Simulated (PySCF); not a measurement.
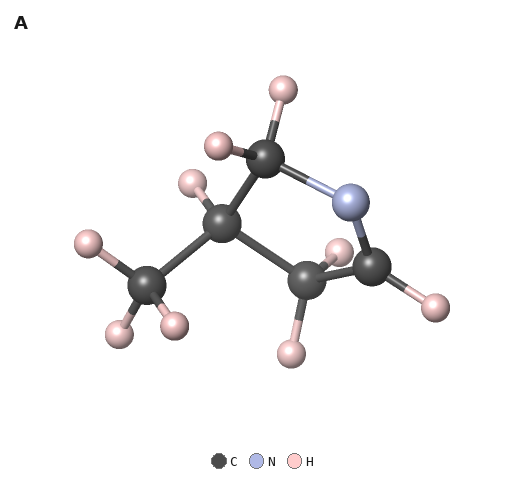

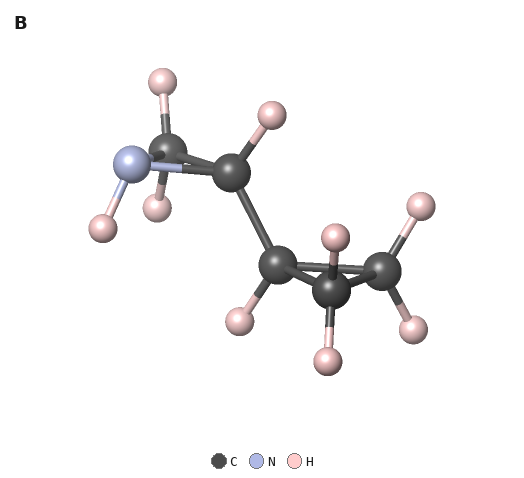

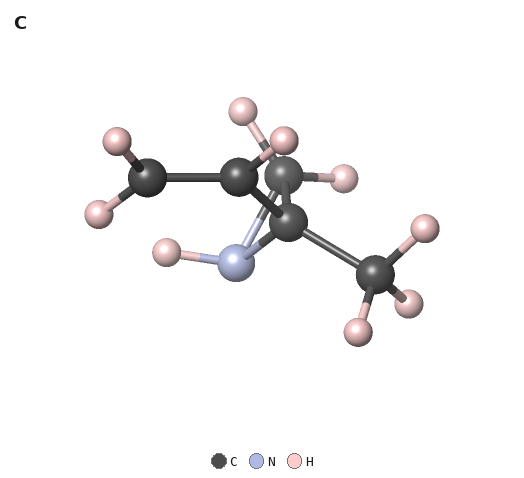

3 stationary structures of one formula. Geometries: PBE0-D3(BJ)/def2-SVP. Electronic energies: PBE0-D3(BJ)/def2-SVP (PySCF 2.14.0), without zero-point energy. No frequency run is at hand to confirm each as a minimum. Each is one conformer, not always the lowest.

Which is lowest in energy, and by how much?

A is lowest; C lies 1.346 eV above it, B lies 1.507 eV above it. A is `C[C@@H]1CC=NC1`, B is `C1CC1[C@H]1CN1`, C is `C=C[C@]1(C)CN1`.

Cost: 3 timed runs behind this (PBE0-D3(BJ)/def2-SVP geometry optimisation; inputs of 15 atoms) needed 20 to 70 s of wall time each, on one thread (processor not recorded).
